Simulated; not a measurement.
**Single-point calculation of PrAg**

The run: single-point calculation of PrAg (2 atoms in the cell). Method and program: DFT, PBE, plane waves, PAW, Ueff = 6 eV on Pr f.

The structure was built on a prototype by a generator; it need not be a known phase. The run did not end well.

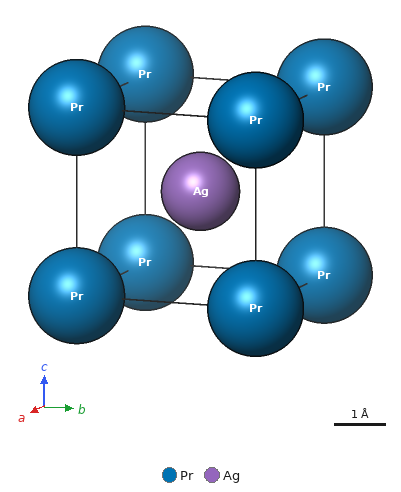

Fig. 1: The structure (spheres-only view of the cell of the calculation, seen slightly off an axis). An atom can appear more than once, as a periodic image.

## The input
```yaml
crystal:
  lattice:
    - [3.7800011198, 0.0, 0.0]
    - [0.0, 3.7800011198, 0.0]
    - [0.0, 0.0, 3.7800011198]
  atoms:
    - { symbol: Pr, position: [0.0, 0.0, 0.0], spin: 2.0 }
    - { symbol: Ag, position: [0.5, 0.5, 0.5] }
  symmetry: { detect: false }
basis:
  ecutwfc: 420
  ecutrho_ratio: 4
kpoints:
  mp_grid: { grid: [8, 8, 8] }
hamiltonian:
  xc: pbe
  hubbard: { sites: [{ species: Pr, l: f, u_eff: 6.0 }] }
scf:
  occupations: { method: gaussian, width: 0.05 }
  mixing: { algorithm: msr1, beta: 0.9 }
output:
  forces: true
  stress: true
magnetization:
  spin_polarized: true
```

Run as:
```bash
dft run input.yaml --threads 4 --pin off --max-ram 9216MiB --backend cpu --events-out ev --progress --plain --runs-dir out
```

## What the program printed
```
Pr: projections on atomic orbitals take those of the free atom [Kr 4d10] 4f3 5s2 5p6 5d0 6s2, of charge +0.00 (hamiltonian.pseudopotentials.projection_atoms); the dataset's partial waves leave at most 1.4e-3 of an orbital's norm unspanned inside its sphere
Ag: projections on atomic orbitals take those of the free atom [Ar 3d10] 4s2 4p6 4d10 5s1, of charge +0.00 (hamiltonian.pseudopotentials.projection_atoms); the dataset's partial waves leave at most 1.2e-5 of an orbital's norm unspanned inside its sphere
band count auto-derived: 25 (N_el = 32.0; filled up to band 16; 21 by the electrons, moments and atoms)
Engine: dft, aarch64-unknown-linux-gnu
Pseudopotentials: kind: paw
Pseudopotential: Pr, paw, valence charge 13, recommended cutoff 420 eV (normal), Pr.paw
Pseudopotential: Ag, paw, valence charge 19, recommended cutoff 420 eV (normal), Ag.paw
Functional definition: PBE
  parameter kappa = 0.804
  parameter beta = 0.06672455060314922
  exchange = pbe_x(kappa = kappa, mu = beta*pi^2/3)
  correlation = pbe_c(beta = beta)
Crystal: 2 atoms, lattice volume = 54.010 Å³
Basis set: ecut = 420 eV, 1021 PW (Γ), exchange–correlation on 54×54×54 points (8 copies of the dense FFT grid, shifted against one another)
Bands: 28, of which v1, the nominal top of the filled ones, is band 16 counted from 1 (15 counted from 0)
Symmetry: 1 space group operations
k-points: 260 of 512 (time reversal used)
Non-local potential: Pr, projectors of the file, l = 0: 3, l = 1: 2, l = 2: 2, l = 3: 3
Non-local potential: Ag, projectors of the file, l = 0: 3, l = 1: 2, l = 2: 2, l = 3: 1
PAW form: soft (Blöchl's): semilocal exchange-correlation on the pseudo side does not see the compensation charge
PAW one-centre angular grid: Pr, 590 points (default); XC on 64 Gauss nodes
PAW one-centre angular grid: Ag, 590 points (default); XC on 64 Gauss nodes
Initial density: superposition of atomic densities (chi_scale 0.1, normalization cell, long waves kept (reshape's long-wave potential 0.00 eV rms))
Initial wavefunctions: pseudopotential atomic-orbital guess
Functional: x = pbe(κ = 0.804, μ = 0.2195149727645171), c = pbe(β = 0.06672455060314922)
SCF iter   1: F=—  HF=-14529.159174 eV  |F-HF|=—  |Δ(HF+E_count)|=         —  Δρ=1.16e-1 (↑1.12e-1 ↓1.16e-1)  dr2=4.38e1  dr2_m=3.65e-1  M=2.314 μB ∫|m|=2.316 μB  β_m=0.90  ethr=3.10e-3  ⟨swp⟩=5.0  Hψ=54684  notcnv=0  defer=127
preconditioner: auto → Kerker (q_TF=auto, 2.500 Å⁻¹)  [metal: Δε(μ)=0.009 eV  Ē_g=9.607 eV  σ=0.050 eV  W_gap=0.11  n_scr=18 (ndim 8)  ℏωp=23.7 eV  f_vac=0.000  D(μ)=4.38/eV (n_scr^D=56)]
spin=Collinear: Kerker preconditioning applied to the charge; magnetization (m = ρ↑ − ρ↓) channel mixes plain (no charge-response kernel on spin).
SCF iter   2: F=—  HF=-14532.096447 eV  |F-HF|=—  |Δ(HF+E_count)|=    2.94e0  Δρ=1.13e-1 (↑1.11e-1 ↓1.13e-1)  dr2=2.44e1  dr2_m=1.03e-2  M=2.118 μB ∫|m|=2.119 μB  β_m=0.68  ethr=3.10e-3  ⟨swp⟩=3.1  Hψ=42895  notcnv=0
SCF iter   3: F=—  HF=-14525.283302 eV  |F-HF|=—  |Δ(HF+E_count)|=    6.81e0  Δρ=3.02e-2 (↑2.88e-2 ↓3.02e-2)  dr2=2.27e0  dr2_m=1.33e-2  M=2.148 μB ∫|m|=2.149 μB  β_m=0.85  ethr=3.10e-3  ⟨swp⟩=3.0  Hψ=37546  notcnv=0
SCF iter   4: F=—  HF=-14524.784675 eV  |F-HF|=—  |Δ(HF+E_count)|=   4.99e-1  Δρ=7.16e-3 (↑6.45e-3 ↓7.16e-3)  dr2=1.51e-1  dr2_m=1.65e-3  M=2.243 μB ∫|m|=2.243 μB  β_m=0.92  ethr=3.10e-3  ⟨swp⟩=2.7  Hψ=29170  notcnv=0
SCF iter   5: F=—  HF=-14524.768685 eV  |F-HF|=—  |Δ(HF+E_count)|=   1.60e-2  Δρ=1.55e-3 (↑1.28e-3 ↓1.55e-3)  dr2=3.90e-3  dr2_m=5.62e-4  M=2.347 μB ∫|m|=2.348 μB  β_m=0.96  ethr=4.72e-4  ⟨swp⟩=2.1  Hψ=22691  notcnv=0
SCF iter   6: F=—  HF=-14524.774470 eV  |F-HF|=—  |Δ(HF+E_count)|=   5.79e-3  Δρ=6.07e-4 (↑6.07e-4 ↓5.22e-4)  dr2=2.26e-4  dr2_m=1.09e-4  M=2.423 μB ∫|m|=2.424 μB  β_m=0.98  ethr=1.22e-5  ⟨swp⟩=2.1  Hψ=25410  notcnv=0
SCF iter   7: F=—  HF=-14524.774861 eV  |F-HF|=—  |Δ(HF+E_count)|=   3.90e-4  Δρ=3.02e-4 (↑3.02e-4 ↓2.66e-4)  dr2=1.83e-4  dr2_m=1.64e-5  M=2.466 μB ∫|m|=2.467 μB  β_m=0.97  ethr=7.06e-7  ⟨swp⟩=2.0  Hψ=25012  notcnv=0
Initial density: handed on by an earlier stage of this run
SCF iter   1: F=—  HF=-14524.800721 eV  |F-HF|=—  |Δ(HF+E_count)|=         —  Δρ=2.80e-2 (↑2.80e-2 ↓9.54e-4)  dr2=6.78e-2  dr2_m=1.01e-1  M=2.465 μB ∫|m|=2.466 μB  ethr=3.13e-6  ⟨swp⟩=6.9  Hψ=78530  notcnv=0  defer=340
iteration 1: the SCF starts in the orbital order of the open f shells that the search before it chose, by its bands or by converging an SCF in each of two, with that order's moments; the next order that was found lies 17 meV higher
preconditioner: auto → Kerker (q_TF=auto, 2.500 Å⁻¹)  [metal: Δε(μ)=0.014 eV  Ē_g=10.635 eV  σ=0.050 eV  W_gap=0.15  n_scr=18 (ndim 8)  ℏωp=23.7 eV  f_vac=0.000  D(μ)=2.82/eV (n_scr^D=26)]
spin=Collinear: Kerker preconditioning applied to the charge; magnetization (m = ρ↑ − ρ↓) channel mixes plain (no charge-response kernel on spin).
SCF iter   2: F=—  HF=-14524.810184 eV  |F-HF|=—  |Δ(HF+E_count)|=   9.46e-3  Δρ=1.55e-3 (↑1.33e-3 ↓1.55e-3)  dr2=3.41e-3  dr2_m=2.27e-4  M=2.465 μB ∫|m|=2.467 μB  β_m=0.90  ethr=3.13e-6  ⟨swp⟩=4.2  Hψ=46431  notcnv=0
SCF iter   3: F=—  HF=-14524.809808 eV  |F-HF|=—  |Δ(HF+E_count)|=   3.76e-4  Δρ=8.49e-4 (↑8.17e-4 ↓8.49e-4)  dr2=9.81e-4  dr2_m=2.19e-5  M=2.465 μB ∫|m|=2.467 μB  β_m=0.78  ethr=3.13e-6  ⟨swp⟩=2.0  Hψ=27741  notcnv=0
SCF iter   4: F=—  HF=-14524.809614 eV  |F-HF|=—  |Δ(HF+E_count)|=         —  Δρ=2.20e-4 (↑2.20e-4 ↓2.12e-4)  dr2=8.20e-5  dr2_m=1.08e-5  M=2.467 μB ∫|m|=2.469 μB  β_m=0.78  ethr=3.06e-6  ⟨swp⟩=2.0  Hψ=21608  notcnv=0
Mixer restart at iter 4: flushing history
SCF iter   5: F=—  HF=-14524.809632 eV  |F-HF|=—  |Δ(HF+E_count)|=   1.82e-5  Δρ=1.51e-4 (↑1.51e-4 ↓1.17e-4)  dr2=1.65e-5  dr2_m=3.61e-6  M=2.469 μB ∫|m|=2.471 μB  β_m=0.89  ethr=2.56e-7  ⟨swp⟩=2.0  Hψ=18609  notcnv=0
SCF iter   6: F=—  HF=-14524.809647 eV  |F-HF|=—  |Δ(HF+E_count)|=   1.47e-5  Δρ=1.09e-4 (↑1.09e-4 ↓5.10e-5)  dr2=7.48e-6  dr2_m=1.67e-6  M=2.471 μB ∫|m|=2.473 μB  β_m=0.63  ethr=5.17e-8  ⟨swp⟩=2.0  Hψ=22346  notcnv=0
SCF iter   7: F=—  HF=-14524.809659 eV  |F-HF|=—  |Δ(HF+E_count)|=   1.14e-5  Δρ=8.27e-5 (↑8.27e-5 ↓1.90e-5)  dr2=1.44e-6  dr2_m=9.30e-7  M=2.473 μB ∫|m|=2.475 μB  β_m=0.36  ethr=2.34e-8  ⟨swp⟩=2.0  Hψ=20170  notcnv=0
SCF iter   8: F=—  HF=-14524.809668 eV  |F-HF|=—  |Δ(HF+E_count)|=   9.55e-6  Δρ=7.40e-5 (↑7.40e-5 ↓1.14e-5)  dr2=6.45e-7  dr2_m=7.33e-7  M=2.474 μB ∫|m|=2.476 μB  β_m=0.15  ethr=4.49e-9  ⟨swp⟩=2.0  Hψ=20833  notcnv=0
SCF iter   9: F=—  HF=-14524.809676 eV  |F-HF|=—  |Δ(HF+E_count)|=   8.00e-6  Δρ=7.30e-5 (↑7.30e-5 ↓3.30e-5)  dr2=8.37e-7  dr2_m=7.74e-7  M=2.475 μB ∫|m|=2.477 μB  β_m=0.25  ethr=2.02e-9  ⟨swp⟩=2.0  Hψ=20876  notcnv=0
SCF iter  10: F=—  HF=-14524.809690 eV  |F-HF|=—  |Δ(HF+E_count)|=   1.36e-5  Δρ=8.52e-5 (↑8.52e-5 ↓5.67e-5)  dr2=2.38e-6  dr2_m=1.29e-6  M=2.479 μB ∫|m|=2.481 μB  β_m=1.00  ethr=2.02e-9  ⟨swp⟩=2.9  Hψ=24112  notcnv=0
SCF iter  11: F=—  HF=-14524.809708 eV  |F-HF|=—  |Δ(HF+E_count)|=   1.84e-5  Δρ=7.44e-5 (↑7.44e-5 ↓2.54e-5)  dr2=1.88e-6  dr2_m=8.70e-7  M=2.479 μB ∫|m|=2.481 μB  β_m=0.21  ethr=2.02e-9  ⟨swp⟩=3.0  Hψ=22919  notcnv=0
SCF iter  12: F=—  HF=-14524.809721 eV  |F-HF|=—  |Δ(HF+E_count)|=   1.31e-5  Δρ=7.73e-5 (↑7.73e-5 ↓3.28e-5)  dr2=3.26e-6  dr2_m=9.79e-7  M=2.479 μB ∫|m|=2.481 μB  β_m=1.00  ethr=2.02e-9  ⟨swp⟩=2.9  Hψ=22163  notcnv=0
SCF iter  13: F=—  HF=-14524.809746 eV  |F-HF|=—  |Δ(HF+E_count)|=   2.48e-5  Δρ=6.43e-5 (↑6.43e-5 ↓2.70e-5)  dr2=2.40e-6  dr2_m=6.22e-7  M=2.479 μB ∫|m|=2.481 μB  β_m=1.00  ethr=2.02e-9  ⟨swp⟩=3.0  Hψ=26946  notcnv=0
SCF iter  14: F=—  HF=-14524.809754 eV  |F-HF|=—  |Δ(HF+E_count)|=   7.70e-6  Δρ=1.86e-5 (↑1.86e-5 ↓1.47e-5)  dr2=5.70e-7  dr2_m=2.85e-8  M=2.476 μB ∫|m|=2.477 μB  β_m=1.00  ethr=2.02e-9  ⟨swp⟩=3.1  Hψ=26103  notcnv=0
SCF iter  15: F=—  HF=-14524.809754 eV  |F-HF|=—  |Δ(HF+E_count)|=   1.46e-8  Δρ=1.26e-5 (↑1.26e-5 ↓4.76e-6)  dr2=6.34e-8  dr2_m=2.12e-8  M=2.475 μB ∫|m|=2.477 μB  β_m=0.97  ethr=3.13e-10  ⟨swp⟩=4.1  Hψ=64898  notcnv=0
Error: SIGTERM received: cancelled by the caller after 15 completed SCF iterations
```

## Outcome

```json
{"quantity": "outcome", "value": "stopped at the time limit"}
{"quantity": "space group (tolerance 0.01 Å)", "value": "Pm-3m (221)"}
{"quantity": "hardware", "value": "4 threads of Arm Neoverse V2, 24 GiB of memory available, shared host"}
{"quantity": "wall time", "value": "63 s (CPU time 4 min)"}
{"quantity": "peak memory", "value": "0.97 GiB"}
```

## What went wrong

Settings chosen away from the usual ones: scf.mixing.algorithm = "msr1", scf.mixing.beta = 0.9, crystal.symmetry = {"detect": false}. The run was cut off by its time limit, so the output is incomplete. Warnings of the run: cancelled by the caller after 15 completed SCF iterations.
